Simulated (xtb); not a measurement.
## Run report: C₂H₉PSi, geometry relaxation (part 1 of 4)

The run: geometry relaxation of C₂H₉PSi, SMILES C[SiH](C)P. Method and program: GFN2-xTB (xtb 6.7.1).

The geometry: force field.

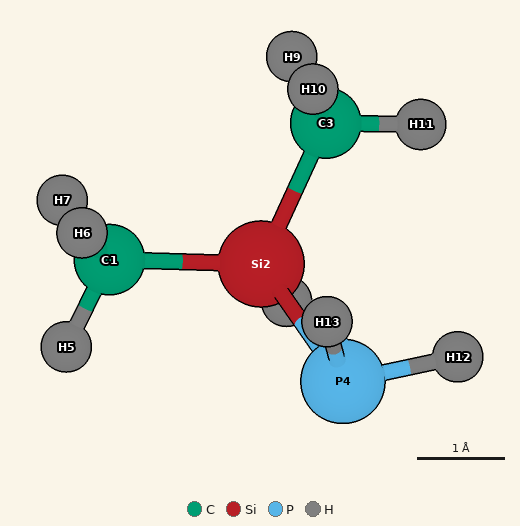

*The input geometry (ball-and-stick view, seen at a tilt; atoms are numbered from 1 in the order of the input).*

Bond lengths as drawn: C–H 1.08 to 1.14 Å, C–Si 1.79 to 1.82 Å, H–P 1.37 to 1.38 Å, H–Si 1.47 Å and P–Si 2.19 Å.

Key numbers

- outcome: converged
- electrons treated: 26
- total energy: −13.098236 hartree
- dispersion energy: −0.007825 hartree
- basis functions: 37
- HOMO: −10.14 eV
- LUMO: −5.36 eV
- zero-point energy: 0.098869 hartree
- dipole moment: 2.24 D
- wavenumbers, lowest and highest: 72 and 3047 cm⁻¹
- hardware: 1 thread of Intel Xeon (Granite Rapids), 128 GiB of memory available, shared host
- peak memory: 0.07 GiB

Input (struc.sdf)
```

     RDKit          3D

 13 12  0  0  0  0  0  0  0  0999 V2000
   -1.0158    1.2786   -0.6346 C   0  0  0  0  0  0  0  0  0  0  0  0
   -0.2526   -0.3242   -0.4352 Si  0  0  0  0  0  4  0  0  0  0  0  0
    1.5329   -0.1652   -0.1281 C   0  0  0  0  0  0  0  0  0  0  0  0
   -1.1086   -1.3516    1.2974 P   0  0  0  0  0  0  0  0  0  0  0  0
   -2.1372    1.2093   -0.8403 H   0  0  0  0  0  0  0  0  0  0  0  0
   -0.9321    1.9687    0.2379 H   0  0  0  0  0  0  0  0  0  0  0  0
   -0.6153    1.8643   -1.4967 H   0  0  0  0  0  0  0  0  0  0  0  0
   -0.4396   -1.1459   -1.6407 H   0  0  0  0  0  0  0  0  0  0  0  0
    2.0738    0.3420   -0.9099 H   0  0  0  0  0  0  0  0  0  0  0  0
    1.7664    0.4266    0.8082 H   0  0  0  0  0  0  0  0  0  0  0  0
    2.0216   -1.1473    0.0428 H   0  0  0  0  0  0  0  0  0  0  0  0
   -0.2426   -2.4241    1.4061 H   0  0  0  0  0  0  0  0  0  0  0  0
   -0.6306   -0.5658    2.3080 H   0  0  0  0  0  0  0  0  0  0  0  0
  2  1  1  0
  3  2  1  0
  4  2  1  0
  5  1  1  0
  6  1  1  0
  7  1  1  0
  8  2  1  0
  9  3  1  0
 10  3  1  0
 11  3  1  0
 12  4  1  0
 13  4  1  0
M  END
$$$$
```

Run as:
```bash
xtb struc.sdf --gfn2 -u 0 --ohess --json > run.log
```

Output
```
* xtb version 6.7.1
   ID    Z sym.   atoms
    1    6 C      1, 3
    2   14 Si     2
    3   15 P      4
    4    1 H      5-13

           -------------------------------------------------
          |                Calculation Setup                |
           -------------------------------------------------

          program call               : xtb struc.sdf --gfn2 -u 0 --ohess --json
          coordinate file            : struc.sdf
          omp threads                :                     1

           -------------------------------------------------
          |                 G F N 2 - x T B                 |
           -------------------------------------------------

      * Hamiltonian:
        H0-scaling (s, p, d)           1.850000    2.230000    2.230000
        zeta-weighting                 0.500000
      * Dispersion:
        s8                             2.700000
        a1                             0.520000
        a2                             5.000000
        s9                             5.000000
      * Repulsion:
        kExp                           1.500000    1.000000
        rExp                           1.000000
      * Coulomb:
        alpha                          2.000000
        third order                    shell-resolved
        anisotropic                    true
        a3                             3.000000
        a5                             4.000000
        cn-shift                       1.200000
        cn-exp                         4.000000
        max-rad                        5.000000

          ...................................................
          :                      SETUP                      :
          :.................................................:
          :  # basis functions                  37          :
          :  # atomic orbitals                  35          :
          :  # shells                           19          :
          :  # electrons                        26          :
          :  max. iterations                   250          :
          :  Hamiltonian                  GFN2-xTB          :
          :  restarted?                      false          :
          :  GBSA solvation                  false          :
          :  PC potential                    false          :
          :  electronic temp.          300.0000000     K    :
          :  accuracy                    1.0000000          :
          :  -> integral cutoff          0.2500000E+02      :
          :  -> integral neglect         0.1000000E-07      :
          :  -> SCF convergence          0.1000000E-05 Eh   :
          :  -> wf. convergence          0.1000000E-03 e    :
          :  Broyden damping             0.4000000          :
          :  net charge                          0          :
          :  unpaired electrons                  0          :
          ...................................................

 iter      E             dE          RMSdq      gap      omega  full diag
   1    -13.1317030 -0.131317E+02  0.490E+00    4.60       0.0  T
   2    -13.2368275 -0.105125E+00  0.219E+00    4.59       1.0  T
   3    -13.2482852 -0.114576E-01  0.176E+00    4.69       1.0  T
   4    -13.2526302 -0.434497E-02  0.714E-01    4.66       1.0  T
   5    -13.2525303  0.998966E-04  0.404E-01    4.67       1.0  T
   6    -13.2526623 -0.132040E-03  0.162E-01    4.68       1.0  T
   7    -13.2527108 -0.485070E-04  0.449E-02    4.67       1.0  T
   8    -13.2527111 -0.344231E-06  0.219E-02    4.67       1.3  T
   9    -13.2527111  0.152070E-07  0.111E-02    4.67       2.5  T
  10    -13.2527111  0.511279E-07  0.631E-03    4.67       4.4  T
  11    -13.2527112 -0.142415E-06  0.248E-03    4.67      11.2  T
  12    -13.2527112 -0.194057E-07  0.462E-04    4.67      60.0  T
  13    -13.2527112 -0.787601E-10  0.222E-04    4.67     124.9  T

   *** convergence criteria satisfied after 13 iterations ***

         #    Occupation            Energy/Eh            Energy/eV
      -------------------------------------------------------------
         1        2.0000           -0.7503253             -20.4174
       ...           ...                  ...                  ...
         7        2.0000           -0.4714166             -12.8279
         8        2.0000           -0.4684331             -12.7467
         9        2.0000           -0.4626687             -12.5899
        10        2.0000           -0.4267366             -11.6121
        11        2.0000           -0.4260872             -11.5944
        12        2.0000           -0.4167834             -11.3413
        13        2.0000           -0.3656720              -9.9504 (HOMO)
        14                         -0.1941060              -5.2819 (LUMO)
        15                         -0.1709034              -4.6505
        16                         -0.1604159              -4.3651
        17                         -0.1329668              -3.6182
        18                         -0.1190979              -3.2408
       ...                                ...                  ...
        35                          1.0926215              29.7317
      -------------------------------------------------------------
                  HL-Gap            0.1715660 Eh            4.6685 eV
             Fermi-level           -0.2798890 Eh           -7.6162 eV

 SCC (total)                   0 d,  0 h,  0 min,  0.005 sec
 SCC setup                      ...        0 min,  0.000 sec (  1.048%)
 Dispersion                     ...        0 min,  0.000 sec (  0.746%)
 classical contributions        ...        0 min,  0.000 sec (  0.238%)
 integral evaluation            ...        0 min,  0.001 sec ( 16.884%)
 iterations                     ...        0 min,  0.003 sec ( 49.939%)
 molecular gradient             ...        0 min,  0.002 sec ( 30.225%)
 printout                       ...        0 min,  0.000 sec (  0.800%)

         :::::::::::::::::::::::::::::::::::::::::::::::::::::
         ::                     SUMMARY                     ::
         :::::::::::::::::::::::::::::::::::::::::::::::::::::
         :: total energy             -13.079886207476 Eh    ::
         :: gradient norm              0.132395440319 Eh/a0 ::
         :: HOMO-LUMO gap              4.668549754954 eV    ::
         ::.................................................::
         :: SCC energy               -13.252691305057 Eh    ::
         :: -> isotropic ES            0.019361874354 Eh    ::
         :: -> anisotropic ES          0.003577039803 Eh    ::
         :: -> anisotropic XC          0.007290962977 Eh    ::
         :: -> dispersion             -0.007996908847 Eh    ::
         :: repulsion energy           0.172805097581 Eh    ::
         :: add. restraining           0.000000000000 Eh    ::
         :: total charge              -0.000000000000 e     ::
         :::::::::::::::::::::::::::::::::::::::::::::::::::::

      -----------------------------------------------------------
     |                   =====================                   |
     |                        A N C O P T                        |
     |                   =====================                   |
     |               Approximate Normal Coordinate               |
     |                Rational Function Optimizer                |
      -----------------------------------------------------------
      -----------------------------------------------------------
     |                   =====================                   |
     |                        A N C O P T                        |
     |                   =====================                   |
     |               Approximate Normal Coordinate               |
     |                Rational Function Optimizer                |
      -----------------------------------------------------------

          ...................................................
          :                      SETUP                      :
          :.................................................:
          :   optimization level            normal          :
          :   max. optcycles                   200          :
          :   ANC micro-cycles                  20          :
          :   degrees of freedom                33          :
          :.................................................:
          :   RF solver                   davidson          :
          :   write xtbopt.log                true          :
          :   linear?                        false          :
          :   energy convergence         0.5000000E-05 Eh   :
          :   grad. convergence          0.1000000E-02 Eh/α :
          :   maxmium RF displ.          1.0000000          :
          :   Hlow (freq-cutoff)         0.1000000E-01      :
          :   Hmax (freq-cutoff)         5.0000000          :
          :   S6 in model hess.         20.0000000          :
          ...................................................

generating ANC from exact Hessian ...
Using Lindh-Hessian (1995)
 Shifting diagonal of input Hessian by    9.5643184486036373E-003
 Lowest  eigenvalues of input Hessian
    0.000000    0.000000    0.000000    0.000000    0.000000    0.000000
    0.010000    0.011336    0.011792    0.014423    0.014706    0.014895
    0.016885    0.018446    0.026256    0.029158    0.053632    0.054170
 Highest eigenvalues
    0.915552    0.954679    0.971177    1.026873    1.103698    1.220951

........................................................................
.............................. CYCLE    1 ..............................
........................................................................

 iter      E             dE          RMSdq      gap      omega  full diag
   1    -13.2527112 -0.132527E+02  0.759E-05    4.67       0.0  T
   2    -13.2527112 -0.585132E-11  0.512E-05    4.67     542.0  T
   3    -13.2527112 -0.161116E-11  0.369E-05    4.67     751.5  T
     SCC iter.                  ...        0 min,  0.001 sec
     gradient                   ...        0 min,  0.002 sec
 * total energy  :   -13.0798862 Eh     change       -0.7456435E-10 Eh
   gradient norm :     0.1323947 Eh/α   predicted     0.0000000E+00 (-100.00%)
   displ. norm   :     0.4025922 α      lambda       -0.2876288E-01
   maximum displ.:     0.2159105 α      in ANC's #13, #16, #15, ...

........................................................................
.............................. CYCLE    2 ..............................
........................................................................

 iter      E             dE          RMSdq      gap      omega  full diag
   1    -13.2546780 -0.132547E+02  0.972E-01    4.76       0.0  T
   2    -13.2552160 -0.538054E-03  0.545E-01    4.76       1.0  T
   3    -13.2551131  0.102903E-03  0.313E-01    4.76       1.0  T
   4    -13.2553439 -0.230818E-03  0.144E-01    4.77       1.0  T
   5    -13.2553586 -0.146405E-04  0.499E-02    4.77       1.0  T
   6    -13.2553616 -0.303355E-05  0.248E-02    4.77       1.1  T
   7    -13.2553619 -0.258994E-06  0.906E-03    4.77       3.1  T
   8    -13.2553619 -0.112229E-07  0.550E-03    4.77       5.0  T
   9    -13.2553619 -0.382070E-08  0.278E-03    4.77      10.0  T
  10    -13.2553619 -0.343624E-08  0.839E-04    4.77      33.1  T
  11    -13.2553619 -0.383054E-10  0.345E-04    4.77      80.5  T
     SCC iter.                  ...        0 min,  0.002 sec
     gradient                   ...        0 min,  0.002 sec
 * total energy  :   -13.0953472 Eh     change       -0.1546095E-01 Eh
   gradient norm :     0.0505597 Eh/α   predicted    -0.1671239E-01 (   8.09%)
   displ. norm   :     0.2341958 α      lambda       -0.5758795E-02
   maximum displ.:     0.1123775 α      in ANC's #9, #4, #7, ...

........................................................................
.............................. CYCLE    3 ..............................
........................................................................

 iter      E             dE          RMSdq      gap      omega  full diag
   1    -13.2631475 -0.132631E+02  0.368E-01    4.72       0.0  T
   2    -13.2631898 -0.422557E-04  0.236E-01    4.71       1.0  T
   3    -13.2631959 -0.608118E-05  0.105E-01    4.70       1.0  T
   4    -13.2631945  0.137988E-05  0.499E-02    4.70       1.0  T
   5    -13.2631981 -0.360412E-05  0.341E-02    4.70       1.0  T
   6    -13.2631989 -0.809429E-06  0.116E-02    4.70       2.4  T
   7    -13.2631991 -0.151390E-06  0.554E-03    4.70       5.0  T
   8    -13.2631991 -0.511838E-08  0.223E-03    4.70      12.5  T
   9    -13.2631991 -0.246129E-08  0.924E-04    4.70      30.0  T
  10    -13.2631991 -0.332522E-09  0.267E-04    4.70     103.8  T
     SCC iter.                  ...        0 min,  0.002 sec
     gradient                   ...        0 min,  0.002 sec
 * total energy  :   -13.0978369 Eh     change       -0.2489764E-02 Eh
   gradient norm :     0.0093036 Eh/α   predicted    -0.3037327E-02 (  21.99%)
   displ. norm   :     0.1451834 α      lambda       -0.6123953E-03
   maximum displ.:     0.0904555 α      in ANC's #4, #7, #2, ...

........................................................................
.............................. CYCLE    4 ..............................
........................................................................

 iter      E             dE          RMSdq      gap      omega  full diag
   1    -13.2614201 -0.132614E+02  0.252E-01    4.77       0.0  T
   2    -13.2614331 -0.129742E-04  0.162E-01    4.77       1.0  T
   3    -13.2614293  0.381288E-05  0.837E-02    4.77       1.0  T
   4    -13.2614313 -0.202901E-05  0.399E-02    4.77       1.0  T
   5    -13.2614371 -0.580900E-05  0.168E-02    4.77       1.7  T
   6    -13.2614372 -0.107227E-06  0.612E-03    4.77       4.5  T
   7    -13.2614373 -0.220149E-07  0.244E-03    4.77      11.4  T
   8    -13.2614373 -0.134819E-08  0.130E-03    4.77      21.4  T
   9    -13.2614373 -0.519366E-09  0.518E-04    4.77      53.5  T
  10    -13.2614373 -0.255451E-09  0.156E-04    4.77     177.7  T
     SCC iter.                  ...        0 min,  0.002 sec
     gradient                   ...        0 min,  0.002 sec
 * total energy  :   -13.0981429 Eh     change       -0.3059762E-03 Eh
   gradient norm :     0.0035529 Eh/α   predicted    -0.3126510E-03 (   2.18%)
   displ. norm   :     0.0684010 α      lambda       -0.7947737E-04
   maximum displ.:     0.0591377 α      in ANC's #2, #3, #6, ...

........................................................................
.............................. CYCLE    5 ..............................
........................................................................
```

Cost: the xtb run behind this (13 atoms in its input) took 0.36 s on one thread of Intel Xeon 6975P-C (Granite Rapids). The machine was shared, so the time is rough.
